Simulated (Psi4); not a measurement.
# BeN2H4 (Be(NH2)2), run twice

Aim: the excited states of BeN2H4 (Be(NH2)2) at TDA-N12/cc-pVDZ-F12 (density fitting, save jk yes).

The calculation is run with Psi4 1.11.

### Step 1. Starting point

The species is BeN2H4 (7 atoms), meant as a singlet with charge 0. As SMILES, `[NH2][Be][NH2]`. The shape comes from GFN2-xTB, which is rough for such elements, and wasn't checked as a minimum.

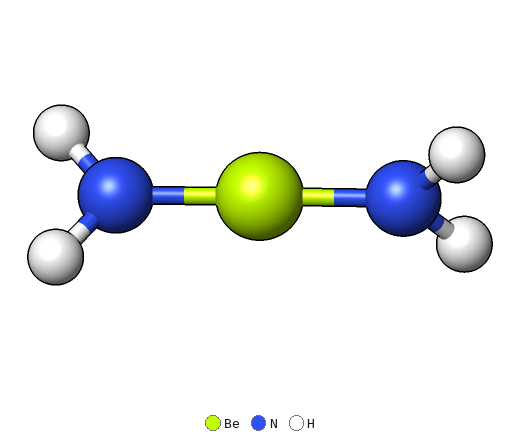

The structure, seen from a chosen angle (beryllium green, nitrogen blue, hydrogen white).

### Step 2. Try one

File calc.dat:

```
memory 0.1 GB

molecule {
  0 1
  Be     0.009720    -0.002900     0.000010
  N      0.002900    -0.014760     1.516170
  H      0.069230     0.782090     2.126100
  H     -0.077220    -0.818110     2.115580
  N      0.002560     0.013490    -1.516060
  H      0.796720    -0.049000    -2.129820
  H     -0.803910     0.089200    -2.111980
  symmetry c1
}

set basis cc-pVDZ-F12
set reference rks
set scf_type disk_df
set save_jk true

from psi4.driver.procrouting.response.scf_response import tdscf_excitations
result, w = energy('n12', return_wfn=True)
states = tdscf_excitations(w, states=3, tda=True)
```

Command:

```console
$ psi4 -n 1 calc.dat calc.out
```

calc.out:

```text
Psi4 1.11 release
```

On the terminal:

```text
Traceback (most recent call last):
psi4.driver.p4util.exceptions.ValidationError: set_memory(): Requested 95.4 MiB (1e+02 MB); minimum 250 MiB (263 MB). Please, sir, I want some more.
```

Wall time 1.2 s (1 thread of Intel Xeon Platinum 8488C (Sapphire Rapids), shared host); peak memory 0.13 GiB.

### Step 3. What went wrong

The input was rejected.

The log says `psi4.driver.p4util.exceptions.ValidationError: set_memory(): Requested 95.4 MiB`. What is wrong: too little memory is allowed.

### Step 4. Try two

File beh4n2.inp:

```
memory 1600 MB

molecule system {
  0 1
  Be     0.009720    -0.002900     0.000010
  N      0.002900    -0.014760     1.516170
  H      0.069230     0.782090     2.126100
  H     -0.077220    -0.818110     2.115580
  N      0.002560     0.013490    -1.516060
  H      0.796720    -0.049000    -2.129820
  H     -0.803910     0.089200    -2.111980
  symmetry c1
}

set globals {
  basis     cc-pVDZ-F12
  reference rks
  scf_type  disk_df
  save_jk   true
}

from psi4.driver.procrouting.response.scf_response import tdscf_excitations
energy_value, wavefunction = energy("n12", return_wfn=True)
states = tdscf_excitations(wavefunction, states=3, tda=True)
```

Command:

```console
$ psi4 -i beh4n2.inp -o beh4n2.out -n 1
```

beh4n2.out:

```text
[...]
  Running in c1 symmetry.
[...]
  Nuclear repulsion =   51.681835491176955
[...]
  Multiplicity = 1
[...]
  Nalpha       = 11
  Nbeta        = 11
[...]
    Number of basis functions: 126
[...]
   @DF-RKS iter   1:  -125.75526857402156    1.09066e-01   1.25513e-02 ADIIS/DIIS
[...]
   @DF-RKS iter   9:  -126.77808473296103   -3.37570e-07   5.78744e-07 DIIS
[...]
    Orbital Energies [Eh]
    ---------------------
    Doubly Occupied:
       1A    -13.965777     2A    -13.965766     3A     -3.855135
       4A     -0.730456     5A     -0.729448     6A     -0.404145
       7A     -0.404091     8A     -0.350987     9A     -0.347532
      10A     -0.202528    11A     -0.202383
[...]
  @DF-RKS Final Energy:  -126.77808473296103
   => Energetics <=
    Nuclear Repulsion Energy =             51.6818354911769546
    One-Electron Energy =                -273.8909543607804835
    Two-Electron Energy =                 113.7303764988401866
    DFT Exchange-Correlation Energy =     -18.2993423621977023
    Empirical Dispersion Energy =           0.0000000000000000
    VV10 Nonlocal Energy =                  0.0000000000000000
    Total Energy =                       -126.7780847329610339
[...]
 Multipole Moments:
 ------------------------------------------------------------------------------------
     Multipole            Electronic (a.u.)      Nuclear  (a.u.)        Total (a.u.)
 ------------------------------------------------------------------------------------
 L = 1.  Multiply by 2.5417464519 to convert [e a0] to [Debye]
 Dipole X            :          0.0313737           -0.0336447           -0.0022710
 Dipole Y            :         -0.0094989            0.0093923           -0.0001067
 Dipole Z            :          0.0000389           -0.0002249           -0.0001860
 Magnitude           :                                                    0.0022811
[...]
**********                               WARNING                                **********
**********       The names of excited state variables changed between 1.5       **********
[...]
**********                               WARNING                                **********
**********  Length-gauge rotatory strengths are **NOT** gauge-origin invariant  **********
[...]
                                    Excitation Energy         Total Energy        Oscillator Strength             Rotatory Strength
[...]
Excited State    1 (1 A):   0.16425 au   277.40 nm f = 0.0337
[...]
Excited State    2 (1 A):   0.16440 au   277.15 nm f = 0.0338
[...]
Excited State    3 (1 A):   0.18108 au   251.62 nm f = 0.0206
[...]
**********                               WARNING                                **********
**********       The names of excited state variables changed between 1.5       **********
[...]
```

Run time: 18 s. Hardware: 1 thread of Intel Xeon Platinum 8488C (Sapphire Rapids), shared host; peak memory 0.75 GiB.

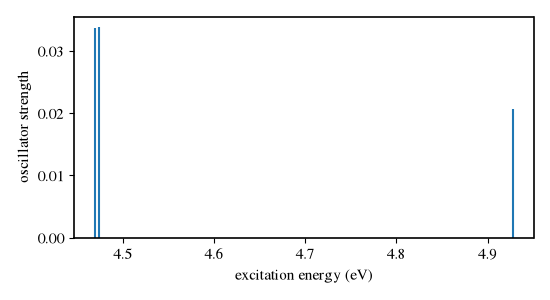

Vertical excitations as sticks.

The roots found:

```csv
excited state,energy (eV),strength,label
1,4.469,0.0337,A 1
2,4.474,0.0338,A 1
3,4.928,0.0206,A 1
```

### Step 5. Outcome

Level: TDA-N12/cc-pVDZ-F12 (density fitting, save jk yes).

| quantity | value |
| --- | --- |
| ground-state or mean-field energy | -126.77808 Eh |
| dipole moment (N12 Kohn–Sham density) | 0.01 D |
| HOMO energy (N12 Kohn–Sham orbitals) | -5.51 eV |
| LUMO energy (N12 Kohn–Sham orbitals) | -1.15 eV |
| HOMO–LUMO gap (N12 Kohn–Sham orbitals) | 4.35 eV |
| lowest excitation energy | 4.47 eV |

**Reading.** The brightest of the 3 transitions from the ground state lies at 4.47 eV (277 nm, f = 0.034); the lowest, at 4.47 eV, has f = 0.034.
